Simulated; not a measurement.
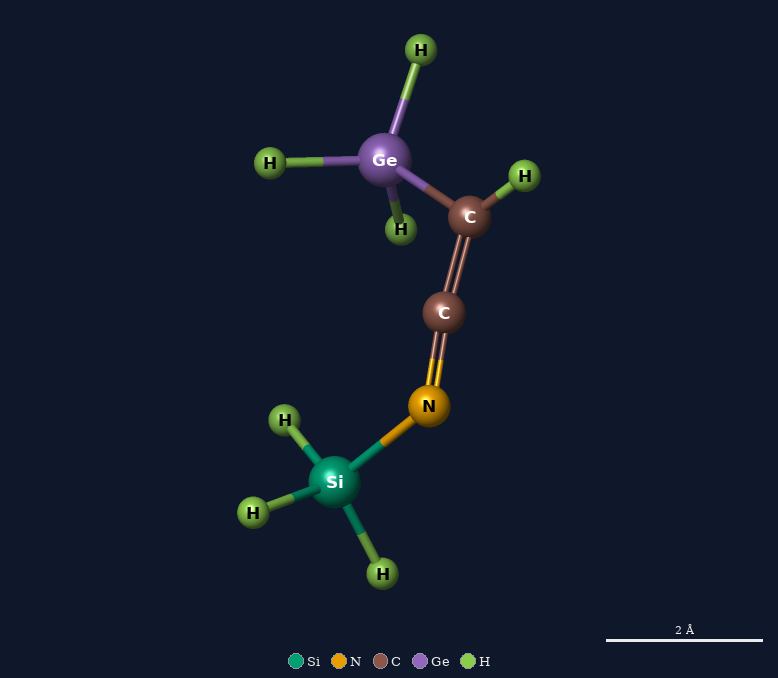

The picture shows the input geometry.

Input:

```yaml
crystal:
  periodic: [false, false, false]
  atoms:
    - {symbol: Si, position_ang: [-1.146400, 0.100200, 2.058000]}
    - {symbol: N, position_ang: [-0.054400, 1.323900, 1.342400]}
    - {symbol: C, position_ang: [0.470400, 1.089600, 0.212200]}
    - {symbol: C, position_ang: [1.142800, 0.849300, -0.923900]}
    - {symbol: Ge, position_ang: [0.671500, -0.799700, -1.861100]}
    - {symbol: H, position_ang: [-2.509100, 0.797400, 2.218300]}
    - {symbol: H, position_ang: [-1.302600, -1.012300, 1.154300]}
    - {symbol: H, position_ang: [-0.653100, -0.287200, 3.345900]}
    - {symbol: H, position_ang: [1.765100, 1.566600, -1.307300]}
    - {symbol: H, position_ang: [1.469100, -0.842300, -3.148100]}
    - {symbol: H, position_ang: [1.054300, -1.996100, -0.929500]}
    - {symbol: H, position_ang: [-0.830700, -0.844600, -2.127100]}
basis:
  gaussian: {orbitals: def2-SVP}
hamiltonian: {xc: pbe, dispersion: d4}
relax: {f_tol: 0.03, max_steps: 200}
```

Command:

```sh
dft run in.yaml --threads 4 --pin off --events-out ev --progress --plain --max-ram 10444MiB
```

Result (its end):

```
1441 factors; their error is unknown
mean field -68043.12207837 eV, -2500.5386150955 hartree, gradient 1.8e-5 eV, S^2 0.000000; 1 other end points of the search recorded, 0 dependent functions left out
the calculation of the forces begins
reference -68043.12212480 eV, -2500.5386168015 hartree; 36, 36 occupied and 91, 91 virtual orbitals, 1441 factors
Total energy: -68043.38232686 eV, -2500.5481790512 hartree
Atom 0 at    -1.215251     0.161515     2.481149 Å, force    -0.006366     0.004930     0.000158 eV/Å
Atom 1 at     0.189720     0.211650     1.428054 Å, force     0.008543    -0.011870     0.010130 eV/Å
Atom 2 at     0.494423     0.492886     0.277164 Å, force    -0.012111     0.011757    -0.003511 eV/Å
Atom 3 at     0.879001     0.734841    -0.968932 Å, force     0.011495     0.007239    -0.022419 eV/Å
Atom 4 at     0.830575    -0.667856    -2.313379 Å, force    -0.001427    -0.002136    -0.000726 eV/Å
Atom 5 at    -2.475947     0.623007     1.795251 Å, force     0.004613    -0.005270     0.004437 eV/Å
Atom 6 at    -1.372987    -1.258083     2.939317 Å, force    -0.000744     0.008139     0.000103 eV/Å
Atom 7 at    -0.922334     1.045724     3.656749 Å, force     0.000324    -0.004992    -0.004034 eV/Å
Atom 8 at     1.223963     1.745872    -1.239188 Å, force    -0.006715    -0.013273     0.008792 eV/Å
Atom 9 at     2.245499    -0.894049    -2.914773 Å, force    -0.002773     0.001614     0.004434 eV/Å
Atom 10 at     0.333371    -1.970493    -1.637038 Å, force     0.000217     0.003863    -0.002710 eV/Å
Atom 11 at    -0.133133    -0.280215    -3.470273 Å, force     0.004945    -0.000000     0.005347 eV/Å
Dipole moment:    -0.166305     0.089117     0.068547 e Å
```

Time and hardware: the run behind this (12 atoms in its input) needed 50 s (wall time) on 4 threads of Arm Neoverse V1. The host was shared, so the time is rough. The program was a development build.
